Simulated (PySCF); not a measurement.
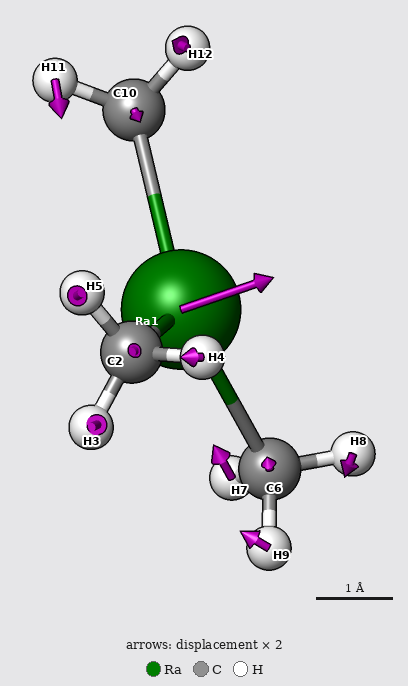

A relaxation of C$_{3}$H$_{9}$Ra (charge −1). The starting structure is drawn; purple arrows show the displacements, magnified 2 times. The two geometries are superimposed by the best rigid fit.

Style: ball-and-stick. Shown from a free direction.

The start is a saddle point found before, displaced along its imaginary mode.

Computed with RKS PBE0, Ra CRENBL with ECP78, C def2-SVP, H def2-SVP; non-relativistic Hamiltonian with scalar-relativistic core potentials; density fitting (PySCF 2.14.0). Set-up: symmetry kept (C3).

Q: Atoms of which element are displaced furthest, and by how much?

A: Radium: up to 0.68 Å, against 0.29 Å for hydrogen.

Q: What happened in the run?

A: After 18 geometry steps the energy has fallen by 0.089 eV. Largest force component: 0.63 eV/Å at the start, 0.013 eV/Å at the end. The forces were under the threshold at step 2 (counted from 0), but the run went on from there. The Ra atom moves most after the best rigid fit: 0.68 Å. By element the largest moves are Ra 0.68 Å, H 0.29 Å, C 0.11 Å. Among the contacts that change: C–H 1.139 → 1.116 Å, C–Ra 2.934 → 2.912 Å. Among the angles between lasting bonds that change: C–Ra–C 120.0° → 114.6°.

Limits of the set-up: the basis has no diffuse functions, which an anion needs.

The PySCF run behind this (13 atoms in its input) took 1.7 min of wall time on 2 threads of Arm Neoverse V1. The host was shared with other jobs, which can slow a run.
